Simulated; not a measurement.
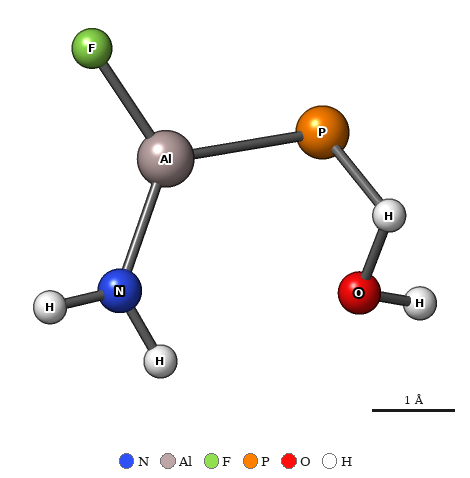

*The input geometry (ball-and-stick view, seen at a tilt). Sticks mark near contacts.*

Bond lengths as drawn: Al–F 1.68 Å, Al–N 1.78 Å, Al–P 2.31 Å, H–N 1.02 Å, H–O 0.98 to 1.23 Å and H–P 1.63 Å.

## Molecular dynamics, with input and output: AlPNH4OF (part 1 of 3)

System: AlPNH4OF.
Method: RKS PBE-D4/def2-SVP.

It belongs to a series of runs on one base structure; here: dynamics from the highest image of the converged band.

The input:
```yaml
crystal:
  periodic: [false, false, false]
  atoms:
    - { symbol: "N", position_ang: [1.375416, 0.95699, -0.101981] }
    - { symbol: Al, position_ang: [0.976871, -0.735985, 0.255563] }
    - { symbol: F, position_ang: [2.184604, -1.746683, 0.854565] }
    - { symbol: P, position_ang: [-1.136226, -1.613499, -0.084813] }
    - { symbol: O, position_ang: [-1.805894, 0.281155, -0.400153] }
    - { symbol: H, position_ang: [0.695359, 1.632757, -0.455801] }
    - { symbol: H, position_ang: [2.296277, 1.387402, 0.000403] }
    - { symbol: H, position_ang: [-1.791532, -0.320255, 0.667662] }
    - { symbol: H, position_ang: [-2.706375, 0.111817, -0.752544] }
basis:
  gaussian: { orbitals: def2-SVP }
hamiltonian:
  xc: pbe
  dispersion: d4
md:
  timestep: 0.5
  n_steps: 200
  ensemble: nve
  temperature: 100.0
  initial_velocities: maxwell_boltzmann
  seed: 12293
```

Run on 2 threads of Intel Xeon (Sapphire Rapids), 16 GiB of memory available, shared host.

Run as:
```bash
dft run input.yaml --threads 2 --pin off --max-ram 3072MiB --backend cpu --events-out ev --progress --plain --runs-dir out
```

Output:
```
Engine: dft, x86_64-unknown-linux-gnu
Functional definition: PBE
  parameter kappa = 0.804
  parameter beta = 0.06672455060314922
  exchange = pbe_x(kappa = kappa, mu = beta*pi^2/3)
  correlation = pbe_c(beta = beta)
1095 factors; their error is unknown
mean field evaluation 1: about -22167.3970 eV, gradient 8.6e1 eV
mean field evaluation 2: about -22070.6253 eV, gradient 2.0e2 eV
mean field evaluation 4: about -22178.8865 eV, gradient 3.4e1 eV
mean field evaluation 8: about -22181.4156 eV, gradient 6.2e-1 eV
mean field evaluation 16: about -22181.3674 eV, gradient 4.5e-4 eV
mean field -22181.36739387 eV, -815.1502166538 hartree, gradient 6.6e-5 eV, S^2 0.000000; 0 other end points of the search recorded, 0 dependent functions left out
the calculation of the forces begins
reference -22181.36743296 eV, -815.1502180906 hartree; 28, 28 occupied and 70, 70 virtual orbitals, 1095 factors
md step     0: t =     0.00 fs  T =   100.0 K  F+E_penalty+E_count = -22181.55412651 eV  E_kin = 0.090482 eV  conserved = -22181.46364451 eV  (29 SCF iters)
these checks for a lower state are left out or cut short: starts, cluster_reference, orbital_swaps, neighbouring_geometries, increment
1095 factors; their error is unknown
mean field -22181.36553157 eV, -815.1501482158 hartree, gradient 2.2e-5 eV, S^2 0.000000; 0 other end points of the search recorded, 0 dependent functions left out
the calculation of the forces begins
reference -22181.36557068 eV, -815.1501496530 hartree; 28, 28 occupied and 70, 70 virtual orbitals, 1095 factors
md step     1: t =     0.50 fs  T =    98.0 K  F+E_penalty+E_count = -22181.55225242 eV  E_kin = 0.088666 eV  conserved = -22181.46358614 eV  (30 SCF iters)
[... from here on the SCF iterations and repeated set-up lines of each step are left out, up to the last step ...]
md step     2: t =     1.00 fs  T =    93.0 K  F+E_penalty+E_count = -22181.54764141 eV  E_kin = 0.084181 eV  conserved = -22181.46346090 eV  (30 SCF iters)
md step     3: t =     1.50 fs  T =    87.2 K  F+E_penalty+E_count = -22181.54222418 eV  E_kin = 0.078902 eV  conserved = -22181.46332227 eV  (30 SCF iters)
md step     4: t =     2.00 fs  T =    82.8 K  F+E_penalty+E_count = -22181.53816972 eV  E_kin = 0.074950 eV  conserved = -22181.46321980 eV  (30 SCF iters)
md step     5: t =     2.50 fs  T =    81.7 K  F+E_penalty+E_count = -22181.53709810 eV  E_kin = 0.073913 eV  conserved = -22181.46318527 eV  (30 SCF iters)
md step     6: t =     3.00 fs  T =    84.4 K  F+E_penalty+E_count = -22181.53956819 eV  E_kin = 0.076341 eV  conserved = -22181.46322679 eV  (30 SCF iters)
md step     7: t =     3.50 fs  T =    90.2 K  F+E_penalty+E_count = -22181.54494629 eV  E_kin = 0.081618 eV  conserved = -22181.46332794 eV  (30 SCF iters)
md step     8: t =     4.00 fs  T =    97.5 K  F+E_penalty+E_count = -22181.55167211 eV  E_kin = 0.088221 eV  conserved = -22181.46345130 eV  (30 SCF iters)
md step     9: t =     4.50 fs  T =   104.2 K  F+E_penalty+E_count = -22181.55786282 eV  E_kin = 0.094316 eV  conserved = -22181.46354654 eV  (31 SCF iters)
md step    10: t =     5.00 fs  T =   108.9 K  F+E_penalty+E_count = -22181.56210715 eV  E_kin = 0.098540 eV  conserved = -22181.46356761 eV  (30 SCF iters)
md step    11: t =     5.50 fs  T =   111.3 K  F+E_penalty+E_count = -22181.56417764 eV  E_kin = 0.100683 eV  conserved = -22181.46349468 eV  (30 SCF iters)
md step    12: t =     6.00 fs  T =   112.7 K  F+E_penalty+E_count = -22181.56531280 eV  E_kin = 0.101959 eV  conserved = -22181.46335355 eV  (30 SCF iters)
md step    13: t =     6.50 fs  T =   115.6 K  F+E_penalty+E_count = -22181.56779255 eV  E_kin = 0.104579 eV  conserved = -22181.46321350 eV  (30 SCF iters)
md step    14: t =     7.00 fs  T =   122.3 K  F+E_penalty+E_count = -22181.57385978 eV  E_kin = 0.110704 eV  conserved = -22181.46315554 eV  (30 SCF iters)
md step    15: t =     7.50 fs  T =   134.0 K  F+E_penalty+E_count = -22181.58449197 eV  E_kin = 0.121270 eV  conserved = -22181.46322183 eV  (30 SCF iters)
md step    16: t =     8.00 fs  T =   149.6 K  F+E_penalty+E_count = -22181.59876573 eV  E_kin = 0.135380 eV  conserved = -22181.46338557 eV  (31 SCF iters)
md step    17: t =     8.50 fs  T =   166.5 K  F+E_penalty+E_count = -22181.61425759 eV  E_kin = 0.150692 eV  conserved = -22181.46356596 eV  (31 SCF iters)
md step    18: t =     9.00 fs  T =   181.9 K  F+E_penalty+E_count = -22181.62825834 eV  E_kin = 0.164581 eV  conserved = -22181.46367745 eV  (31 SCF iters)
md step    19: t =     9.50 fs  T =   193.8 K  F+E_penalty+E_count = -22181.63907313 eV  E_kin = 0.175397 eV  conserved = -22181.46367576 eV  (33 SCF iters)
md step    20: t =    10.00 fs  T =   202.4 K  F+E_penalty+E_count = -22181.64671247 eV  E_kin = 0.183139 eV  conserved = -22181.46357344 eV  (30 SCF iters)
md step    21: t =    10.50 fs  T =   209.2 K  F+E_penalty+E_count = -22181.65271960 eV  E_kin = 0.189294 eV  conserved = -22181.46342585 eV  (30 SCF iters)
md step    22: t =    11.00 fs  T =   216.7 K  F+E_penalty+E_count = -22181.65933478 eV  E_kin = 0.196032 eV  conserved = -22181.46330234 eV  (30 SCF iters)
md step    23: t =    11.50 fs  T =   226.8 K  F+E_penalty+E_count = -22181.66843288 eV  E_kin = 0.205175 eV  conserved = -22181.46325794 eV  (30 SCF iters)
md step    24: t =    12.00 fs  T =   240.2 K  F+E_penalty+E_count = -22181.68067612 eV  E_kin = 0.217361 eV  conserved = -22181.46331465 eV  (31 SCF iters)
md step    25: t =    12.50 fs  T =   256.1 K  F+E_penalty+E_count = -22181.69518391 eV  E_kin = 0.231729 eV  conserved = -22181.46345456 eV  (30 SCF iters)
md step    26: t =    13.00 fs  T =   272.1 K  F+E_penalty+E_count = -22181.70981783 eV  E_kin = 0.246190 eV  conserved = -22181.46362797 eV  (30 SCF iters)
md step    27: t =    13.50 fs  T =   285.4 K  F+E_penalty+E_count = -22181.72196418 eV  E_kin = 0.258194 eV  conserved = -22181.46377013 eV  (30 SCF iters)
md step    28: t =    14.00 fs  T =   293.7 K  F+E_penalty+E_count = -22181.72954788 eV  E_kin = 0.265726 eV  conserved = -22181.46382234 eV  (30 SCF iters)
md step    29: t =    14.50 fs  T =   296.4 K  F+E_penalty+E_count = -22181.73193925 eV  E_kin = 0.268186 eV  conserved = -22181.46375342 eV  (30 SCF iters)
md step    30: t =    15.00 fs  T =   294.9 K  F+E_penalty+E_count = -22181.73040982 eV  E_kin = 0.266832 eV  conserved = -22181.46357802 eV  (30 SCF iters)
md step    31: t =    15.50 fs  T =   292.3 K  F+E_penalty+E_count = -22181.72786103 eV  E_kin = 0.264499 eV  conserved = -22181.46336199 eV  (30 SCF iters)
md step    32: t =    16.00 fs  T =   292.4 K  F+E_penalty+E_count = -22181.72776544 eV  E_kin = 0.264563 eV  conserved = -22181.46320271 eV  (30 SCF iters)
md step    33: t =    16.50 fs  T =   297.8 K  F+E_penalty+E_count = -22181.73265058 eV  E_kin = 0.269468 eV  conserved = -22181.46318261 eV  (30 SCF iters)
md step    34: t =    17.00 fs  T =   308.9 K  F+E_penalty+E_count = -22181.74283938 eV  E_kin = 0.279520 eV  conserved = -22181.46331982 eV  (31 SCF iters)
md step    35: t =    17.50 fs  T =   323.4 K  F+E_penalty+E_count = -22181.75618108 eV  E_kin = 0.292629 eV  conserved = -22181.46355245 eV  (30 SCF iters)
md step    36: t =    18.00 fs  T =   337.3 K  F+E_penalty+E_count = -22181.76899927 eV  E_kin = 0.305228 eV  conserved = -22181.46377103 eV  (30 SCF iters, 3 dispersion substeps)
md step    37: t =    18.50 fs  T =   346.9 K  F+E_penalty+E_count = -22181.77777195 eV  E_kin = 0.313896 eV  conserved = -22181.46387634 eV  (29 SCF iters, 3 dispersion substeps)
md step    38: t =    19.00 fs  T =   350.2 K  F+E_penalty+E_count = -22181.78066900 eV  E_kin = 0.316843 eV  conserved = -22181.46382633 eV  (30 SCF iters, 3 dispersion substeps)
md step    39: t =    19.50 fs  T =   347.7 K  F+E_penalty+E_count = -22181.77822572 eV  E_kin = 0.314573 eV  conserved = -22181.46365264 eV  (30 SCF iters, 3 dispersion substeps)
md step    40: t =    20.00 fs  T =   342.0 K  F+E_penalty+E_count = -22181.77289601 eV  E_kin = 0.309453 eV  conserved = -22181.46344307 eV  (30 SCF iters, 3 dispersion substeps)
md step    41: t =    20.50 fs  T =   336.5 K  F+E_penalty+E_count = -22181.76774150 eV  E_kin = 0.304441 eV  conserved = -22181.46330033 eV  (31 SCF iters, 3 dispersion substeps)
md step    42: t =    21.00 fs  T =   333.3 K  F+E_penalty+E_count = -22181.76489272 eV  E_kin = 0.301602 eV  conserved = -22181.46329105 eV  (30 SCF iters, 3 dispersion substeps)
md step    43: t =    21.50 fs  T =   332.8 K  F+E_penalty+E_count = -22181.76454435 eV  E_kin = 0.301131 eV  conserved = -22181.46341353 eV  (30 SCF iters, 3 dispersion substeps)
md step    44: t =    22.00 fs  T =   333.1 K  F+E_penalty+E_count = -22181.76496534 eV  E_kin = 0.301361 eV  conserved = -22181.46360416 eV  (30 SCF iters, 3 dispersion substeps)
md step    45: t =    22.50 fs  T =   331.2 K  F+E_penalty+E_count = -22181.76343691 eV  E_kin = 0.299662 eV  conserved = -22181.46377522 eV  (30 SCF iters, 3 dispersion substeps)
md step    46: t =    23.00 fs  T =   324.6 K  F+E_penalty+E_count = -22181.75756624 eV  E_kin = 0.293710 eV  conserved = -22181.46385612 eV  (30 SCF iters, 3 dispersion substeps)
md step    47: t =    23.50 fs  T =   312.3 K  F+E_penalty+E_count = -22181.74635736 eV  E_kin = 0.282541 eV  conserved = -22181.46381658 eV  (29 SCF iters, 3 dispersion substeps)
md step    48: t =    24.00 fs  T =   295.1 K  F+E_penalty+E_count = -22181.73066822 eV  E_kin = 0.266997 eV  conserved = -22181.46367085 eV  (29 SCF iters, 3 dispersion substeps)
md step    49: t =    24.50 fs  T =   275.7 K  F+E_penalty+E_count = -22181.71296406 eV  E_kin = 0.249491 eV  conserved = -22181.46347283 eV  (29 SCF iters, 3 dispersion substeps)
md step    50: t =    25.00 fs  T =   257.7 K  F+E_penalty+E_count = -22181.69645277 eV  E_kin = 0.233152 eV  conserved = -22181.46330103 eV  (30 SCF iters, 3 dispersion substeps)
md step    51: t =    25.50 fs  T =   243.8 K  F+E_penalty+E_count = -22181.68384946 eV  E_kin = 0.220618 eV  conserved = -22181.46323098 eV  (30 SCF iters, 3 dispersion substeps)
md step    52: t =    26.00 fs  T =   235.3 K  F+E_penalty+E_count = -22181.67621283 eV  E_kin = 0.212914 eV  conserved = -22181.46329883 eV  (29 SCF iters, 3 dispersion substeps)
md step    53: t =    26.50 fs  T =   230.9 K  F+E_penalty+E_count = -22181.67241070 eV  E_kin = 0.208935 eV  conserved = -22181.46347611 eV  (29 SCF iters, 3 dispersion substeps)
md step    54: t =    27.00 fs  T =   227.6 K  F+E_penalty+E_count = -22181.66958204 eV  E_kin = 0.205904 eV  conserved = -22181.46367781 eV  (29 SCF iters, 3 dispersion substeps)
md step    55: t =    27.50 fs  T =   221.8 K  F+E_penalty+E_count = -22181.66446081 eV  E_kin = 0.200657 eV  conserved = -22181.46380384 eV  (29 SCF iters, 3 dispersion substeps)
md step    56: t =    28.00 fs  T =   211.2 K  F+E_penalty+E_count = -22181.65493098 eV  E_kin = 0.191142 eV  conserved = -22181.46378916 eV  (29 SCF iters, 3 dispersion substeps)
md step    57: t =    28.50 fs  T =   196.1 K  F+E_penalty+E_count = -22181.64104484 eV  E_kin = 0.177409 eV  conserved = -22181.46363577 eV  (30 SCF iters, 3 dispersion substeps)
md step    58: t =    29.00 fs  T =   178.6 K  F+E_penalty+E_count = -22181.62500886 eV  E_kin = 0.161596 eV  conserved = -22181.46341274 eV  (30 SCF iters, 3 dispersion substeps)
md step    59: t =    29.50 fs  T =   162.4 K  F+E_penalty+E_count = -22181.61013427 eV  E_kin = 0.146910 eV  conserved = -22181.46322380 eV  (30 SCF iters, 3 dispersion substeps)
md step    60: t =    30.00 fs  T =   150.4 K  F+E_penalty+E_count = -22181.59925389 eV  E_kin = 0.136099 eV  conserved = -22181.46315457 eV  (30 SCF iters, 3 dispersion substeps)
md step    61: t =    30.50 fs  T =   143.9 K  F+E_penalty+E_count = -22181.59340980 eV  E_kin = 0.130182 eV  conserved = -22181.46322738 eV  (30 SCF iters, 3 dispersion substeps)
md step    62: t =    31.00 fs  T =   141.6 K  F+E_penalty+E_count = -22181.59149340 eV  E_kin = 0.128100 eV  conserved = -22181.46339358 eV  (30 SCF iters, 3 dispersion substeps)
md step    63: t =    31.50 fs  T =   140.8 K  F+E_penalty+E_count = -22181.59096075 eV  E_kin = 0.127393 eV  conserved = -22181.46356753 eV  (30 SCF iters, 3 dispersion substeps)
md step    64: t =    32.00 fs  T =   138.7 K  F+E_penalty+E_count = -22181.58912915 eV  E_kin = 0.125455 eV  conserved = -22181.46367419 eV  (29 SCF iters, 3 dispersion substeps)
md step    65: t =    32.50 fs  T =   133.4 K  F+E_penalty+E_count = -22181.58434099 eV  E_kin = 0.120662 eV  conserved = -22181.46367899 eV  (29 SCF iters)
md step    66: t =    33.00 fs  T =   124.8 K  F+E_penalty+E_count = -22181.57652195 eV  E_kin = 0.112931 eV  conserved = -22181.46359096 eV  (30 SCF iters)
md step    67: t =    33.50 fs  T =   114.5 K  F+E_penalty+E_count = -22181.56705563 eV  E_kin = 0.103605 eV  conserved = -22181.46345073 eV  (30 SCF iters)
md step    68: t =    34.00 fs  T =   104.8 K  F+E_penalty+E_count = -22181.55814564 eV  E_kin = 0.094830 eV  conserved = -22181.46331548 eV  (30 SCF iters)
md step    69: t =    34.50 fs  T =    98.0 K  F+E_penalty+E_count = -22181.55190428 eV  E_kin = 0.088660 eV  conserved = -22181.46324403 eV  (30 SCF iters)
md step    70: t =    35.00 fs  T =    95.2 K  F+E_penalty+E_count = -22181.54943068 eV  E_kin = 0.086155 eV  conserved = -22181.46327572 eV  (30 SCF iters)
md step    71: t =    35.50 fs  T =    95.9 K  F+E_penalty+E_count = -22181.55021963 eV  E_kin = 0.086814 eV  conserved = -22181.46340605 eV  (29 SCF iters)
md step    72: t =    36.00 fs  T =    98.0 K  F+E_penalty+E_count = -22181.55226195 eV  E_kin = 0.088685 eV  conserved = -22181.46357702 eV  (30 SCF iters)
md step    73: t =    36.50 fs  T =    98.6 K  F+E_penalty+E_count = -22181.55295488 eV  E_kin = 0.089255 eV  conserved = -22181.46369979 eV  (29 SCF iters)
md step    74: t =    37.00 fs  T =    95.9 K  F+E_penalty+E_count = -22181.55046016 eV  E_kin = 0.086757 eV  conserved = -22181.46370350 eV  (29 SCF iters)
md step    75: t =    37.50 fs  T =    89.7 K  F+E_penalty+E_count = -22181.54476942 eV  E_kin = 0.081189 eV  conserved = -22181.46358027 eV  (30 SCF iters)
md step    76: t =    38.00 fs  T =    82.2 K  F+E_penalty+E_count = -22181.53780579 eV  E_kin = 0.074411 eV  conserved = -22181.46339483 eV  (30 SCF iters)
md step    77: t =    38.50 fs  T =    76.5 K  F+E_penalty+E_count = -22181.53242721 eV  E_kin = 0.069179 eV  conserved = -22181.46324844 eV  (29 SCF iters)
md step    78: t =    39.00 fs  T =    74.8 K  F+E_penalty+E_count = -22181.53088619 eV  E_kin = 0.067670 eV  conserved = -22181.46321645 eV  (30 SCF iters)
md step    79: t =    39.50 fs  T =    77.8 K  F+E_penalty+E_count = -22181.53368288 eV  E_kin = 0.070380 eV  conserved = -22181.46330270 eV  (30 SCF iters)
md step    80: t =    40.00 fs  T =    84.0 K  F+E_penalty+E_count = -22181.53949306 eV  E_kin = 0.076048 eV  conserved = -22181.46344457 eV  (29 SCF iters)
md step    81: t =    40.50 fs  T =    91.2 K  F+E_penalty+E_count = -22181.54610275 eV  E_kin = 0.082541 eV  conserved = -22181.46356158 eV  (29 SCF iters)
md step    82: t =    41.00 fs  T =    97.3 K  F+E_penalty+E_count = -22181.55163734 eV  E_kin = 0.088032 eV  conserved = -22181.46360552 eV  (29 SCF iters)
md step    83: t =    41.50 fs  T =   101.4 K  F+E_penalty+E_count = -22181.55532943 eV  E_kin = 0.091752 eV  conserved = -22181.46357744 eV  (31 SCF iters)
md step    84: t =    42.00 fs  T =   103.9 K  F+E_penalty+E_count = -22181.55754752 eV  E_kin = 0.094038 eV  conserved = -22181.46350958 eV  (29 SCF iters)
md step    85: t =    42.50 fs  T =   106.0 K  F+E_penalty+E_count = -22181.55932687 eV  E_kin = 0.095890 eV  conserved = -22181.46343696 eV  (29 SCF iters)
md step    86: t =    43.00 fs  T =   108.8 K  F+E_penalty+E_count = -22181.56182068 eV  E_kin = 0.098438 eV  conserved = -22181.46338262 eV  (29 SCF iters)
md step    87: t =    43.50 fs  T =   113.3 K  F+E_penalty+E_count = -22181.56590531 eV  E_kin = 0.102543 eV  conserved = -22181.46336181 eV  (29 SCF iters)
md step    88: t =    44.00 fs  T =   119.9 K  F+E_penalty+E_count = -22181.57191200 eV  E_kin = 0.108524 eV  conserved = -22181.46338784 eV  (30 SCF iters)
md step    89: t =    44.50 fs  T =   128.2 K  F+E_penalty+E_count = -22181.57942534 eV  E_kin = 0.115962 eV  conserved = -22181.46346304 eV  (30 SCF iters)
md step    90: t =    45.00 fs  T =   136.7 K  F+E_penalty+E_count = -22181.58728008 eV  E_kin = 0.123718 eV  conserved = -22181.46356230 eV  (30 SCF iters)
md step    91: t =    45.50 fs  T =   144.0 K  F+E_penalty+E_count = -22181.59397251 eV  E_kin = 0.130339 eV  conserved = -22181.46363387 eV  (30 SCF iters)
md step    92: t =    46.00 fs  T =   149.0 K  F+E_penalty+E_count = -22181.59843996 eV  E_kin = 0.134809 eV  conserved = -22181.46363097 eV  (30 SCF iters)
md step    93: t =    46.50 fs  T =   151.6 K  F+E_penalty+E_count = -22181.60074545 eV  E_kin = 0.137196 eV  conserved = -22181.46354994 eV  (30 SCF iters)
md step    94: t =    47.00 fs  T =   153.3 K  F+E_penalty+E_count = -22181.60211247 eV  E_kin = 0.138672 eV  conserved = -22181.46344067 eV  (30 SCF iters)
md step    95: t =    47.50 fs  T =   155.6 K  F+E_penalty+E_count = -22181.60417370 eV  E_kin = 0.140800 eV  conserved = -22181.46337375 eV  (30 SCF iters)
md step    96: t =    48.00 fs  T =   159.7 K  F+E_penalty+E_count = -22181.60792424 eV  E_kin = 0.144536 eV  conserved = -22181.46338839 eV  (30 SCF iters)
md step    97: t =    48.50 fs  T =   165.4 K  F+E_penalty+E_count = -22181.61314468 eV  E_kin = 0.149681 eV  conserved = -22181.46346408 eV  (30 SCF iters)
md step    98: t =    49.00 fs  T =   171.5 K  F+E_penalty+E_count = -22181.61870159 eV  E_kin = 0.155161 eV  conserved = -22181.46354103 eV  (30 SCF iters)
md step    99: t =    49.50 fs  T =   176.7 K  F+E_penalty+E_count = -22181.62343417 eV  E_kin = 0.159866 eV  conserved = -22181.46356828 eV  (30 SCF iters)
md step   100: t =    50.00 fs  T =   180.6 K  F+E_penalty+E_count = -22181.62692056 eV  E_kin = 0.163382 eV  conserved = -22181.46353870 eV  (29 SCF iters)
md step   101: t =    50.50 fs  T =   183.6 K  F+E_penalty+E_count = -22181.62960268 eV  E_kin = 0.166117 eV  conserved = -22181.46348538 eV  (30 SCF iters)
md step   102: t =    51.00 fs  T =   186.6 K  F+E_penalty+E_count = -22181.63230856 eV  E_kin = 0.168860 eV  conserved = -22181.46344883 eV  (30 SCF iters)
md step   103: t =    51.50 fs  T =   190.3 K  F+E_penalty+E_count = -22181.63564720 eV  E_kin = 0.172202 eV  conserved = -22181.46344514 eV  (30 SCF iters)
md step   104: t =    52.00 fs  T =   194.8 K  F+E_penalty+E_count = -22181.63974515 eV  E_kin = 0.176284 eV  conserved = -22181.46346099 eV  (31 SCF iters)
```

Timing: the PBE-D4/def2-SVP dynamics run behind this (9 atoms in its input) took 5.2 min on 2 threads of Intel Xeon Platinum 8488C (Sapphire Rapids). The machine was shared, and the program was a development build.
